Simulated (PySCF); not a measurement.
# C5H13PSi: NMR shielding calculation

The run: NMR shielding calculation of C5H13PSi, SMILES C[C@@H]1CP(C)[C@@H]1[SiH3]. Method and program: GIAO HCTH407/pcSseg-0 NMR shielding, non-relativistic, gas phase (PySCF 2.14.0).

The geometry comes from this level: GFN2-xTB. It belongs to a series of runs on one base structure; here: HCTH407/pcSseg-0; grid level 1; aux def2-universal-jkfit. Figures and captions count atoms from 1; the log counts them from 0 in places.

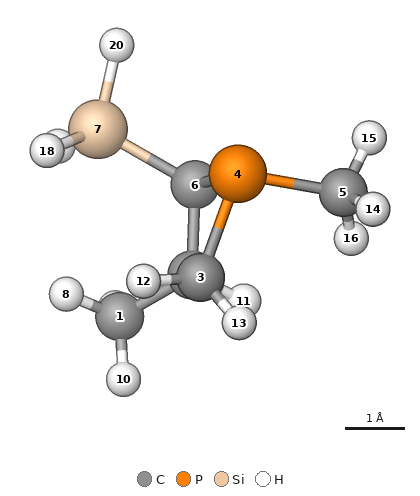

The input geometry (ball-and-stick view, seen at a tilt; atoms are numbered from 1 in the order of the input). Bond lengths as drawn: C–C 1.52 to 1.54 Å, C–H 1.09 to 1.10 Å, C–P 1.86 to 1.88 Å, C–Si 1.90 Å and H–Si 1.46 to 1.47 Å.

## Input file
```
{"job": {"kind": "nmr", "xc": "HCTH407", "basis": "pcSseg-0", "pop": false, "scf": {"aux": "def2-universal-jkfit"}, "grid": 1}, "charge": 0, "multiplicity": 1}
C     -2.039798    -0.393392    -0.726296
C     -0.550066    -0.581343    -0.497274
C     -0.160976    -1.071987     0.903975
P      1.352983     0.030719     0.955162
C      2.542221    -1.056788     0.030467
C      0.330229     0.684203    -0.486047
Si    -0.482039     2.327531     0.018826
H     -2.464799     0.269550     0.023834
H     -2.223729     0.033946    -1.709798
H     -2.551052    -1.353172    -0.666709
H     -0.179713    -1.281369    -1.253848
H     -0.879774    -0.750629     1.659198
H      0.014432    -2.141859     1.014325
H      2.964619    -1.779589     0.727653
H      3.351519    -0.434377    -0.349292
H      2.069589    -1.582538    -0.796149
H      0.909970     0.826824    -1.401397
H     -1.166024     2.195302     1.306948
H     -1.434993     2.755627    -1.009097
H      0.592251     3.314020     0.143999
```

The first line tells a small driver script what to run in PySCF; the rest is the geometry in Å.

Run on 1 CPU thread, shared host.

Command:
```bash
OMP_NUM_THREADS=1 python <driver script> task.json out
```

## Output
```
final grid: 70864 points
cycle   1  E = -828.0062762766  dE =  2.464e-01  |g| = 5.126e-01  |ddm| = 4.740e+00
cycle   2  E = -827.8992231039  dE =  1.071e-01  |g| = 7.982e-01  |ddm| = 1.771e+00
cycle   3  E = -828.0786012113  dE = -1.794e-01  |g| = 8.611e-02  |ddm| = 1.370e+00
cycle   4  E = -828.0806348507  dE = -2.034e-03  |g| = 3.796e-02  |ddm| = 3.137e-01
cycle   5  E = -828.0810187753  dE = -3.839e-04  |g| = 8.534e-03  |ddm| = 6.745e-02
cycle   6  E = -828.0810399636  dE = -2.119e-05  |g| = 2.248e-03  |ddm| = 2.033e-02
cycle   7  E = -828.0810413982  dE = -1.435e-06  |g| = 5.290e-04  |ddm| = 5.199e-03
cycle   8  E = -828.0810414708  dE = -7.259e-08  |g| = 1.475e-04  |ddm| = 9.602e-04
cycle   9  E = -828.0810414772  dE = -6.396e-09  |g| = 3.940e-05  |ddm| = 3.722e-04
cycle  10  E = -828.0810414776  dE = -3.647e-10  |g| = 1.668e-05  |ddm| = 8.562e-05
converged SCF energy = -828.0810414776

GIAO shielding tensors (ppm)
atom      isotropic    diamagn.    paramagn.     s11        s22        s33       span
  0 C      162.620     244.774     -82.154    148.151    152.898    186.811     38.660
  1 C      154.480     243.866     -89.386    124.204    159.723    179.512     55.308
  2 C      161.405     254.587     -93.182    142.439    156.871    184.905     42.466
  3 P      354.455     960.389    -605.934    247.999    386.179    429.187    181.189
  4 C      172.115     257.056     -84.941    155.026    171.933    189.386     34.359
  5 C      170.968     253.001     -82.033    156.036    164.848    192.019     35.983
  6 Si     444.160     879.398    -435.238    414.602    418.106    499.772     85.170
  7 H       31.936      29.737       2.199     27.772     32.584     35.452      7.680
  8 H       32.065      29.873       2.192     28.111     28.901     39.183     11.072
  9 H       32.089      29.697       2.392     27.452     29.290     39.527     12.075
 10 H       29.843      32.745      -2.902     25.347     30.417     33.766      8.418
 11 H       31.403      32.530      -1.127     28.581     29.884     35.744      7.163
 12 H       31.722      33.633      -1.911     27.708     29.291     38.166     10.458
 13 H       31.996      32.045      -0.050     27.752     28.810     39.425     11.674
 14 H       31.926      31.945      -0.018     27.740     29.330     38.708     10.968
 15 H       31.150      31.925      -0.775     26.059     31.251     36.141     10.083
 16 H       32.145      33.883      -1.738     27.607     31.235     37.595      9.988
 17 H       29.359      29.051       0.307     25.843     28.388     33.845      8.002
 18 H       29.227      29.449      -0.222     25.027     27.439     35.215     10.188
 19 H       29.746      29.588       0.158     25.759     27.867     35.612      9.852
```

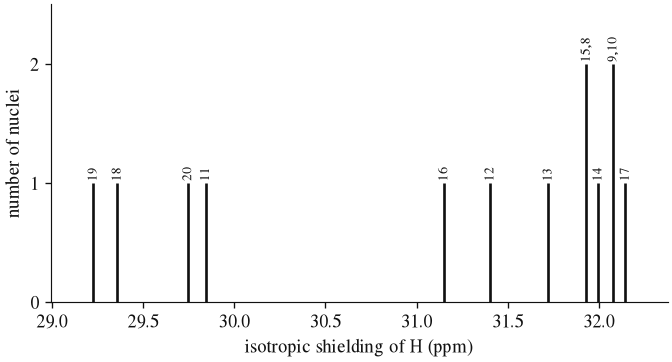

Isotropic shieldings of the hydrogen nuclei in this fixed geometry, labelled by atom number; shielding grows to the right, so chemical shift grows to the left. The least shielded is H19 (29.2 ppm), the most shielded H17 (32.1 ppm).

## Key numbers

- outcome: converged
- total energy: −828.081041 hartree
- HOMO: −5.49 eV
- LUMO: −0.04 eV
- dipole moment: 1.81 D
- isotropic shielding, C: 154.5 to 172.1 ppm
- isotropic shielding, P: 354.5 ppm
- isotropic shielding, Si: 444.2 ppm
- isotropic shielding, H: 29.2 to 32.1 ppm
- wall time: 34 s
- peak memory: 0.53 GiB

## Notes

Settings noted for this run: HCTH407/pcSseg-0; grid level 1; aux def2-universal-jkfit.

Hardware used: one thread of Intel Xeon at 2.5 GHz. The machine was shared with other jobs.
